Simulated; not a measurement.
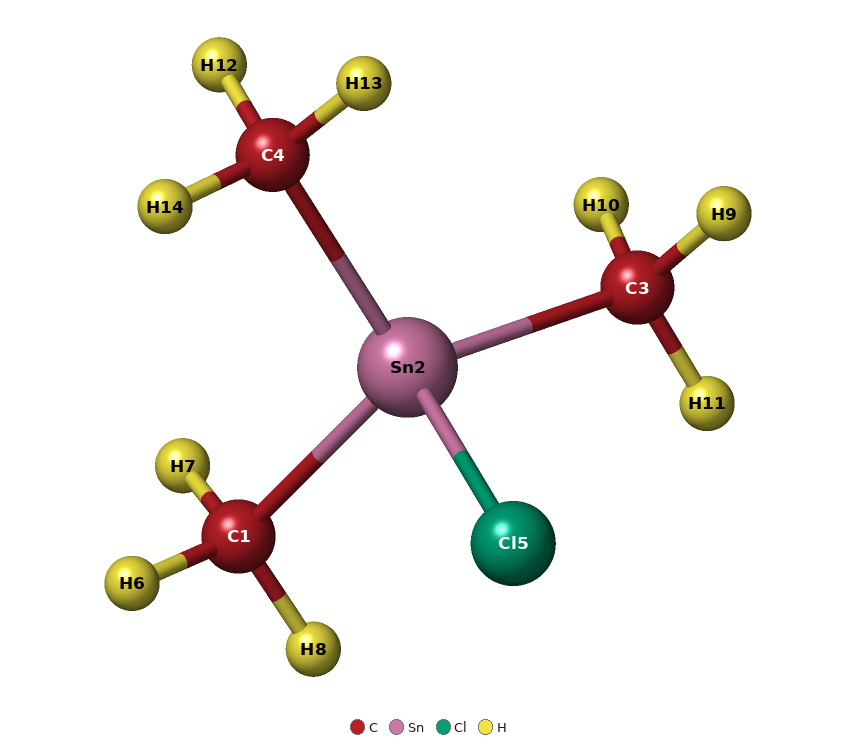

Sticks follow a distance rule. Harmonic vibrations computed with RKS PBE0-D4/def2-TZVP, core potentials on Sn at a stationary point of the same level.

> Minimum or transition state?

A minimum: no imaginary frequency, and the lowest mode lies at 73 cm⁻¹.

> List the wavenumbers.

36 modes: 73, 78, 78, 120, 120, 137, 138, 138, 351, 519, 547, 547, 689, 725, 725, 790, 794, 794, 1222, 1222, 1231, 1442, 1448, 1448, 1451, 1451, 1459, 3065, 3065, 3066, 3160, 3160, 3160, 3170, 3170, 3170 cm⁻¹.

Run time: the PBE0-D4/def2-TZVP vibrational analysis behind this (14 atoms in its input) took 2.7 min of wall time on one NVIDIA H100 GPU, with 2 threads of AMD EPYC 7R13. The host and GPU were shared, and the program was a development build.
